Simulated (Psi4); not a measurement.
Single-point calculation, with input and output: SnClF₃

The run: single-point calculation of SnClF₃. Method and program: r2SCAN/def2-TZVPP, RKS, dispersion D4, core potentials def2 (Psi4 1.11).

The geometry was optimised with PBE0/def2-TZVP.

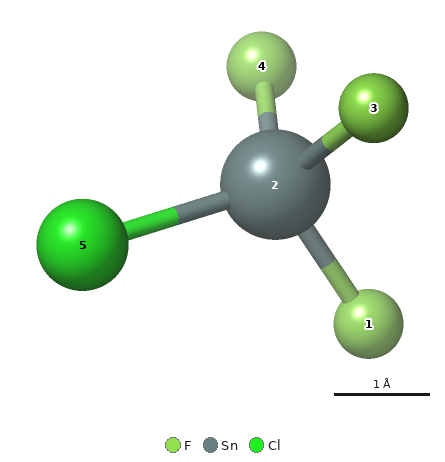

*The structure (ball-and-stick view, seen at a tilt; atoms are numbered from 1 in the order of the input). Sticks mark near contacts.*

Bond lengths as drawn: Cl–Sn 2.26 Å and F–Sn 1.88 Å.

### Summary

```tsv
quantity	value
outcome	converged
total energy	−974.251647 hartree
dispersion energy	−0.001025 hartree
basis functions	185
HOMO	−9.51 eV
LUMO	−4.17 eV
dipole moment	1.44 D
hardware	2 threads of Intel Xeon @ 2.50GHz (Skylake/Cascade Lake), 160 GiB of memory available, shared host
wall time	23 s (CPU time 69 s)
peak memory	2.7 GiB
```

### The input (clf3sn.in)
```
memory 4400 MB

molecule geom {
  0 1
  F
  Sn 1 r2
  F 2 r3 1 a3
  F 2 r4 3 a4 1 d4
  Cl 2 r5 3 a5 4 d5

  r2 = 1.88175
  r3 = 1.881675
  a3 = 107.28723
  r4 = 1.881959
  a4 = 107.18971
  d4 = -114.82322
  r5 = 2.261796
  a5 = 111.67436
  d5 = -122.59825
  units angstrom
  symmetry c1
}

set basis def2-TZVPP
set reference rks
set scf_type df
set dft_radial_points 99
set dft_spherical_points 590

E, wfn = energy("r2scan-d4", return_wfn=True)
```

Launch command:
```bash
psi4 clf3sn.in clf3sn.out -n 2
```

### Output
```
Psi4 1.11 release

   => Loading Basis Set <=

    Name: DEF2-TZVPP
    Role: ORBITAL
    Keyword: BASIS

    !!!  WARNING: ECP capability is in beta. Please check occupations closely.  !!!

   => R2SCAN-D4(BJ,EEQ)ATM: Empirical Dispersion <=

        a1 =       0.515592
        a2 =       5.773429
       alp =      16.000000
        s6 =       1.000000
        s8 =       0.601875
        s9 =       1.000000
        ga =       3.000000
        gc =       2.000000
        wf =       6.000000

         ---------------------------------------------------------
                                   SCF
                              RKS Reference
                        2 Threads,   4196 MiB Core
         ---------------------------------------------------------

  ==> Geometry <==

    Molecular point group: c1
    Full point group: C1

    Geometry (in Angstrom), charge = 0, multiplicity = 1:

       Center              X                  Y                   Z               Mass
    ------------   -----------------  -----------------  -----------------  -----------------
         F            0.146008019250    -0.093781159664    -1.950347028880    18.998403162730
         SN           0.146008019250    -0.093781159664    -0.068597028880   119.902201630000
         F            0.146008019250    -1.890455357003     0.490565411060    18.998403162730
         F            1.777790514437     0.661577311693     0.486820963115    18.998403162730
         CL          -1.625152041508     1.040153666718     0.763812121903    34.968852682000

  Running in c1 symmetry.

  Rotational constants: A =      0.09668  B =      0.05893  C =      0.05889 [cm^-1]
  Rotational constants: A =   2898.27946  B =   1766.56017  C =   1765.62515 [MHz]
  Nuclear repulsion =  367.704389632320499

  Charge       = 0
  Multiplicity = 1
  Electrons    = 66
  Nalpha       = 33
  Nbeta        = 33

  ==> Algorithm <==

  SCF Algorithm Type is DF.
  DIIS enabled.
  MOM disabled.
  Fractional occupation disabled.
  Guess Type is SAD.
  Energy threshold   = 1.00e-06
  Density threshold  = 1.00e-06
  Integral threshold = 1.00e-12

  ==> Primary Basis <==

  Basis Set: DEF2-TZVPP
    Blend: DEF2-TZVPP
    Number of shells: 63
    Number of basis functions: 185
    Number of Cartesian functions: 215
    Spherical Harmonics?: true
    Max angular momentum: 3

  Core potential: DEF2-TZVPP
    Number of shells: 4
    Number of ECP primitives: 18
    Number of ECP core electrons: 28
    Max angular momentum: 3

  ==> DFT Potential <==

   => LibXC <=

    Version 7.1.2

   => Composite Functional: R2SCAN-D4BJEEQATM <=

    r2SCAN Meta-GGA XC Functional  (0.1021/acs.jpclett.0c02405)

    Deriv               =              1
    GGA                 =           TRUE
    Meta                =           TRUE

    Exchange Hybrid     =          FALSE
    MP2 Hybrid          =          FALSE

   => Exchange Functionals <=

    1.0000   XC_MGGA_X_R2SCAN

   => Correlation Functionals <=

    1.0000   XC_MGGA_C_R2SCAN

   => LibXC Density Thresholds  <==

    XC_MGGA_C_R2SCAN:  1.00E-15
    XC_MGGA_X_R2SCAN:  1.00E-11

   => Molecular Quadrature <=

    Radial Scheme          =       TREUTLER
    Pruning Scheme         =           NONE
    Nuclear Scheme         =       TREUTLER

    Blocking Scheme        =         OCTREE
    BS radius alpha        =              1
    Pruning alpha          =              1
    Radial Points          =             99
    Spherical Points       =            590
    Total Points           =         280171
    Total Blocks           =           2127
    Max Points             =            256
    Max Functions          =            165
    Weights Tolerance      =       1.00E-15

   => Loading Basis Set <=

    Name: (DEF2-TZVPP AUX)
    Role: JKFIT
    Keyword: DF_BASIS_SCF

  ==> Integral Setup <==

  DFHelper Memory: AOs need 0.144 GiB; user supplied 0.789 GiB.
  SCF_SUBTYPE=INCORE selected. In-core MEM_DF algorithm will be used.
  Using in-core AOs.

  ==> MemDFJK: Density-Fitted J/K Matrices <==

    J tasked:                   Yes
    K tasked:                    No
    wK tasked:                   No
    Memory [MiB]:               807
    Algorithm:                 Core
    Schwarz Cutoff:           1E-12
    Mask sparsity (%):       9.9401
    Fitting Condition:        1E-10

   => Auxiliary Basis Set <=

  Basis Set: (DEF2-TZVPP AUX)
    Blend: DEF2-UNIVERSAL-JKFIT
    Number of shells: 159
    Number of basis functions: 577
    Number of Cartesian functions: 743
    Spherical Harmonics?: true
    Max angular momentum: 5

  Cached 100.0% of DFT collocation blocks in 2.285 [GiB].

  Minimum eigenvalue in the overlap matrix is 3.7573072298E-03.
  Reciprocal condition number of the overlap matrix is 8.7733950311E-04.
    Using symmetric orthogonalization.

  ==> Pre-Iterations <==

  SCF Guess: Superposition of Atomic Densities via on-the-fly atomic UHF (no occupation information).

 WARNING: Atomic UHF is not converging! Try casting from a smaller basis or call Rob at CCMST.
   -------------------------
    Irrep   Nso     Nmo
   -------------------------
     A        185     185
   -------------------------
    Total     185     185
   -------------------------

  ==> Iterations <==

                           Total Energy        Delta E     RMS |[F,P]|

   @DF-RKS iter SAD:  -972.61760964088171   -9.72618e+02   0.00000e+00
   @DF-RKS iter   1:  -973.91541412521281   -1.29780e+00   5.31904e-03 DIIS/ADIIS
   @DF-RKS iter   2:  -973.41541719289330    4.99997e-01   8.51005e-03 DIIS/ADIIS
   @DF-RKS iter   3:  -974.21754225965014   -8.02125e-01   1.73630e-03 DIIS/ADIIS
   @DF-RKS iter   4:  -974.24920817369446   -3.16659e-02   4.66352e-04 DIIS/ADIIS
   @DF-RKS iter   5:  -974.25098486727677   -1.77669e-03   2.00695e-04 DIIS/ADIIS
   @DF-RKS iter   6:  -974.25160872727577   -6.23860e-04   5.76801e-05 DIIS
   @DF-RKS iter   7:  -974.25164082395577   -3.20967e-05   2.27000e-05 DIIS
   @DF-RKS iter   8:  -974.25164711864636   -6.29469e-06   4.97754e-06 DIIS
   @DF-RKS iter   9:  -974.25164748007762   -3.61431e-07   1.24745e-06 DIIS
   @DF-RKS iter  10:  -974.25164749947908   -1.94015e-08   1.57492e-07 DIIS
  Energy and wave function converged.

  ==> Post-Iterations <==

   Electrons on quadrature grid:
      Ntotal   =   66.0000033152 ; deviation = 3.315e-06

    Orbital Energies [Eh]
    ---------------------

    Doubly Occupied:

       1A   -101.235663     2A    -24.496410     3A    -24.496314
       4A    -24.496250     5A     -9.412372     6A     -7.154978
       7A     -7.148085     8A     -7.148084     9A     -5.135976
      10A     -3.477139    11A     -3.476041    12A     -3.476024
      13A     -1.168219    14A     -1.168141    15A     -1.155503
      16A     -1.065116    17A     -1.064175    18A     -1.064157
      19A     -1.032603    20A     -1.032555    21A     -0.822264
      22A     -0.535959    23A     -0.441609    24A     -0.441518
      25A     -0.435018    26A     -0.394526    27A     -0.394517
      28A     -0.389511    29A     -0.389437    30A     -0.386520
      31A     -0.384110    32A     -0.349615    33A     -0.349605

    Virtual:

      34A     -0.153073    35A     -0.012943    36A     -0.012723
      37A      0.014082    38A      0.088597    39A      0.114882
      40A      0.114943    41A      0.151663    42A      0.197151
      43A      0.197170    44A      0.219155    45A      0.236406
      46A      0.236665    47A      0.336979    48A      0.337009
      49A      0.340145    50A      0.396016    51A      0.396057
      52A      0.443759    53A      0.477454    54A      0.477543
      55A      0.541174    56A      0.582597    57A      0.582663
      58A      0.612684    59A      0.624360    60A      0.624371
      61A      0.661343    62A      0.700280    63A      0.700413
      64A      0.741842    65A      0.741868    66A      0.744056
      67A      0.763030    68A      0.831855    69A      0.832073
      70A      0.868174    71A      0.933322    72A      0.933466
      73A      0.967355    74A      0.974121    75A      0.974262
      76A      0.977095    77A      1.038357    78A      1.044913
      79A      1.045116    80A      1.233140    81A      1.233314
      82A      1.278209    83A      1.718350    84A      1.718376
      85A      1.808663    86A      1.819642    87A      1.819714
      88A      1.908042    89A      1.943934    90A      1.944077
      91A      1.971296    92A      1.977938    93A      1.978122
      94A      1.980464    95A      2.032316    96A      2.032419
      97A      2.052809    98A      2.060724    99A      2.089555
     100A      2.089911   101A      2.095453   102A      2.115268
     103A      2.128993   104A      2.129112   105A      2.238421
     106A      2.238477   107A      2.246785   108A      2.258616
     109A      2.259179   110A      2.499332   111A      2.499790
     112A      2.510456   113A      2.534477   114A      2.603149
     115A      2.614962   116A      2.615593   117A      2.665546
     118A      2.665733   119A      2.765035   120A      3.195871
     121A      3.242435   122A      3.250870   123A      3.251048
     124A      3.284754   125A      3.284816   126A      3.326300
     127A      3.599051   128A      3.599360   129A      3.937295
     130A      4.007807   131A      4.081453   132A      4.081711
     133A      6.929329   134A      6.933777   135A      6.933816
     136A      6.948463   137A      6.948709   138A      6.948755
     139A      6.950848   140A      6.950934   141A      6.953153
     142A      6.954476   143A      6.954553   144A      6.955542
     145A      6.961591   146A      6.961643   147A      6.977671
     148A      6.977740   149A      6.979997   150A      6.980037
     151A      6.992215   152A      6.999015   153A      6.999073
     154A      8.001835   155A      8.001857   156A      8.089077
     157A      8.089128   158A      8.131226   159A      8.299038
     160A      8.319323   161A      8.319406   162A      8.344271
     163A      8.344380   164A      8.363984   165A      8.490569
     166A      8.512712   167A      8.513463   168A      8.530110
     169A      8.530387   170A      8.546851   171A      8.787374
     172A      8.793857   173A      8.793972   174A     10.712563
     175A     10.712585   176A     10.922196   177A     24.990431
     178A     36.688756   179A     36.961522   180A     36.961996
     181A     36.968000   182A     56.827426   183A     56.926791
     184A     56.927152   185A    113.644605

    Final Occupation by Irrep:
              A
    DOCC [    33 ]
    NA   [    33 ]
    NB   [    33 ]

  @DF-RKS Final Energy:  -974.25164749947908

   => Energetics <=

    Nuclear Repulsion Energy =            367.7043896323204990
    One-Electron Energy =               -2163.1336372228151959
    Two-Electron Energy =                 899.0232412629633245
    DFT Exchange-Correlation Energy =     -77.8446157518625910
    Empirical Dispersion Energy =          -0.0010254200851898
    VV10 Nonlocal Energy =                  0.0000000000000000
    Total Energy =                       -974.2516474994790769

Computation Completed

Properties will be evaluated at   0.000000,   0.000000,   0.000000 [a0]

Properties computed using the SCF density matrix

 Multipole Moments:

 ------------------------------------------------------------------------------------
     Multipole            Electronic (a.u.)      Nuclear  (a.u.)        Total (a.u.)
 ------------------------------------------------------------------------------------

 L = 1.  Multiply by 2.5417464519 to convert [e a0] to [Debye]
 Dipole X            :         10.4913719          -10.9361272           -0.4447553
 Dipole Y            :         -6.7396022            7.0212660            0.2816638
 Dipole Z            :         -4.9291994            5.1382136            0.2090142
 Magnitude           :                                                    0.5664174

 ------------------------------------------------------------------------------------

	total time  =         20 seconds =       0.33 minutes

    Psi4 run time: 0:00:20.44
```

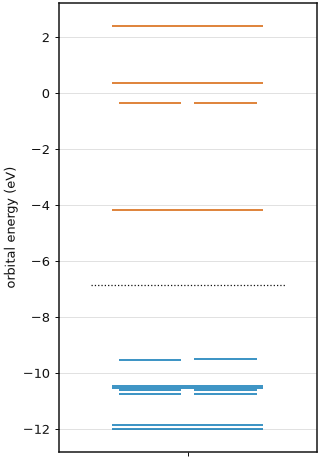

*Orbital energies near the frontier; the dotted line parts filled from empty levels, and levels within 0.02 eV of each other stand side by side.*

Highest filled −9.51 eV, lowest empty −4.17 eV, 5.34 eV apart.
